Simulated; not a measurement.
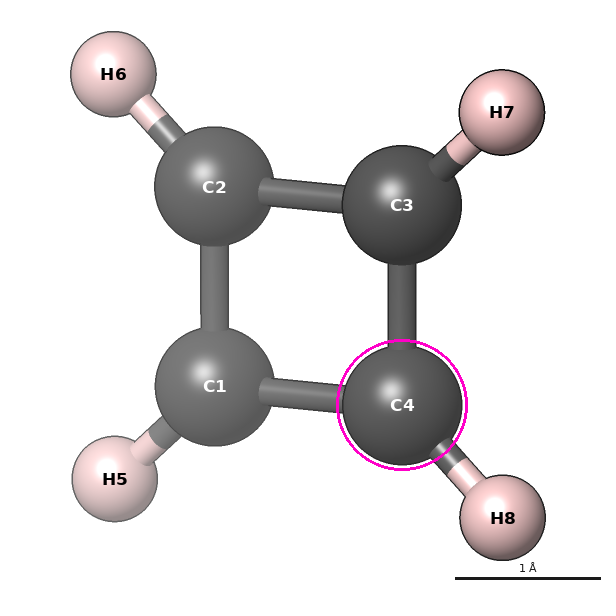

Simulated data, not a measurement (program: the program).

Orthographic view. Atoms fade into the background with distance from the viewer. Charge +1, doublet. Geometry: a fixed input geometry, not necessarily a minimum.

Name the neighbours of the circled atom.

Answer. The circled atom is C4; it is bonded to C1, C3, H8.

Which atom is farthest from the viewer?

Answer. H5, 1.0 Å behind the mean position.

Which atom is nearest the viewer?

Answer. H7, 1.0 Å in front of the mean position.
